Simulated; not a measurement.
System: linear Tc chain.

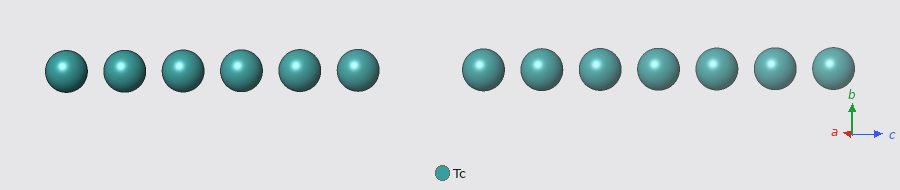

The structure (technetium teal). Some periodic images of atoms are drawn too.

The cell holds 12 atoms: 12 Tc. Cell: a = 7.500 Å, b = 7.500 Å, c = 28.628 Å, α = 90.0°, β = 90.0°, γ = 90.0°. Vacuum lies along a and b. The structure's axis is c.

```
Tc
1.0
     7.50000    0.00000    0.00000
     0.00000    7.50000    0.00000
     0.00000    0.00000   28.62769
Tc
12
Direct
  0.50000 0.50000 0.00000
  0.50000 0.50000 0.07606
  0.50000 0.50000 0.15211
  0.50000 0.50000 0.22817
  0.50000 0.50000 0.30422
  0.50000 0.50000 0.38028
  0.50000 0.50000 0.54366
  0.50000 0.50000 0.61972
  0.50000 0.50000 0.69578
  0.50000 0.50000 0.77183
  0.50000 0.50000 0.84789
  0.50000 0.50000 0.92394
```

Computed with an electronic-structure code: DFT revPBE, plane waves, PAW; transmission of a junction in a chain. Settings: stretch of the bond 2.5 Å, cutoff 500 eV, 1×1×5 k-mesh, smearing width 0.05 eV.

Give the transmission against energy at this level of theory.

Each channel passes at most one electron wave, so a value between whole numbers means that at least one channel is partly reflected. The transmission at the Fermi level comes to 0.457.

Table of transmission, one spin by energy, zero at the Fermi level:

| energy (eV) | transmission, one spin |
| --- | --- |
| -2.0000 | 0.00676 |
| -1.7550 | 0.00794 |
| -1.5100 | 0.00958 |
| -1.2650 | 0.0692 |
| -0.9850 | 0.143 |
| -0.7400 | 0.212 |
| -0.4950 | 0.298 |
| -0.2500 | 0.384 |
| -0.0050 | 0.455 |
| 0.2400 | 0.512 |
| 0.4850 | 0.567 |
| 0.7650 | 0.626 |
| 1.0100 | 0.673 |
| 1.2550 | 0.718 |
| 1.5000 | 0.763 |
| 1.7450 | 0.809 |

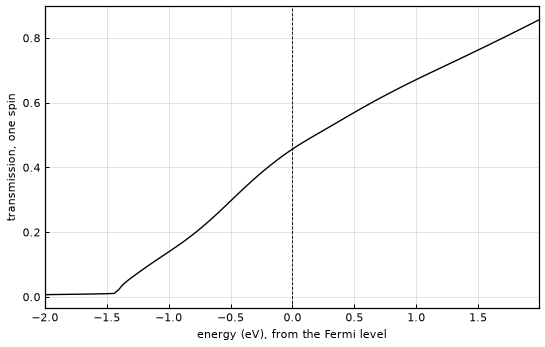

Transmission, one spin, plotted against energy.

Run time: 31 s on 4 threads of AMD EPYC 9R45 (Zen 5), shared host (SCF, transmission and DOS, revPBE, Tc, 12 atoms, k-mesh 1×1×5, cutoff 500 eV).

[Logs are printed without paths, hosts, clocks, repeated set-up lines and the standing remarks that a program may print on its own settings, such as how far it seeks lower states.]

[Hosts, paths, dates, database ids (printed as entryN), source tags and the programs' standing remarks are cut or masked in the printed files.]
